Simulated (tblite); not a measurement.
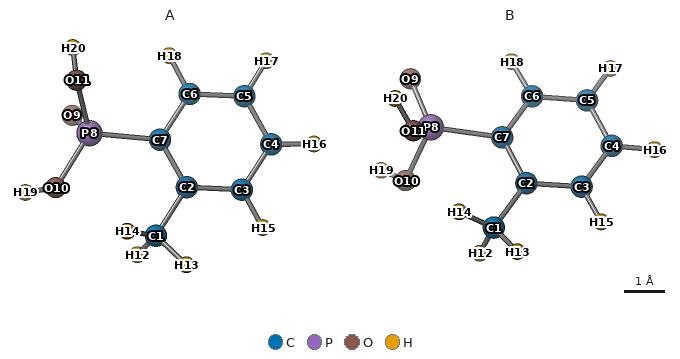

Two geometries of C₇H₉O₃P, drawn at one scale. One is the start of a relaxation, the other its converged end. Style: ball-and-stick. Shown from a free direction.

These are results of GFN2-xTB geometry optimisation, gas phase in tblite 0.8.0, not measurements. 

> Which one is relaxed?

Structure B is the relaxed one. After 166 geometry steps the energy has fallen by 92.3 kJ/mol. H20 moves most after the best rigid fit: 1.82 Å. Largest moves by element: H 1.82 Å, O 1.35 Å, C 0.46 Å, P 0.17 Å. Some distances before and after: P8–O11 1.699 → 1.614 Å, P8–O9 1.527 → 1.467 Å, C1–H13 1.135 → 1.088 Å, P8–O10 1.645 → 1.609 Å. Among the angles between lasting bonds that change: O10–P8–O11 114.9° → 103.1°, C7–P8–O10 116.0° → 105.6°, C7–P8–O9 107.2° → 117.0°. Groups turn about C7–P8 by about 60°.

Run time: the GFN2-xTB geometry optimisation behind this (20 atoms in its input) took 1.5 s (wall time) on one thread of Intel Xeon Platinum 8488C, with a peak memory of 0.18 GiB. The host was shared, so the time is rough.
